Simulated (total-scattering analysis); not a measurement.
# Neighbours and bond angles in liquid MgCl₂

Liquid MgCl₂ at 1050 K, in a periodic box of 72 atoms; ab initio molecular dynamics, DFT, LDA, plane waves, PAW, Langevin thermostat, no spin, fixed volume, run in the unnamed code. The density is 1.67 g/cm³. All curves are averages over 1.0 ps. Such a short run of a small cell gives bond lengths well, but not slow rearrangements or the number of rare bonds. How it was made: a classical melt of SiO2 with the elements renamed and the cell rescaled, then run at 1560 K with the same functional and set to 1050 K at once.

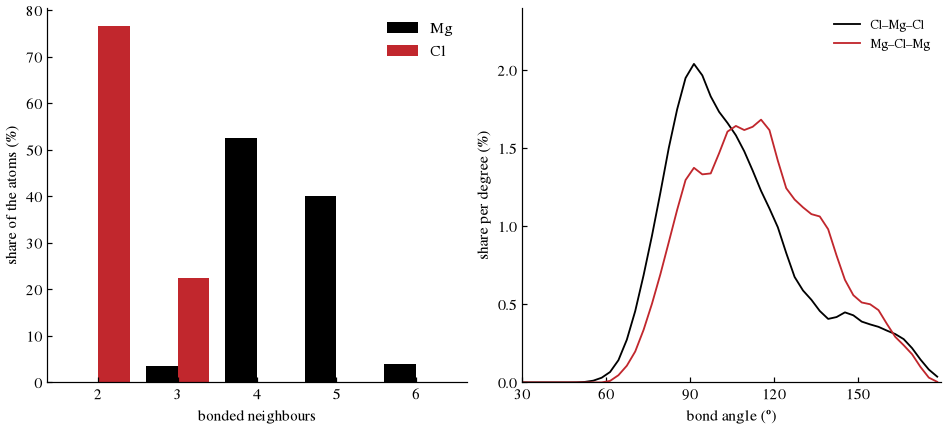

Two atoms count as bonded up to 3.28 Å for Mg–Cl, the first minimum of their pair function; no other pairs are counted. 52 % of the Mg atoms have four neighbours (4.44 on average). 77 % of the Cl atoms have two neighbours (2.22 on average). The Cl–Mg–Cl angle is most often about 92°. The Mg–Cl–Mg angle is most common between 92° and 122°.

Unless a measurement is named, the values are calculated.

Cost of the run (unnamed code, dynamics stopped short of 547 steps, LDA, MgCl2, 72 atoms, k-mesh 1×1×1, cutoff 330 eV): 1.6 h of wall time on 4 threads of Arm Neoverse V1, shared host.
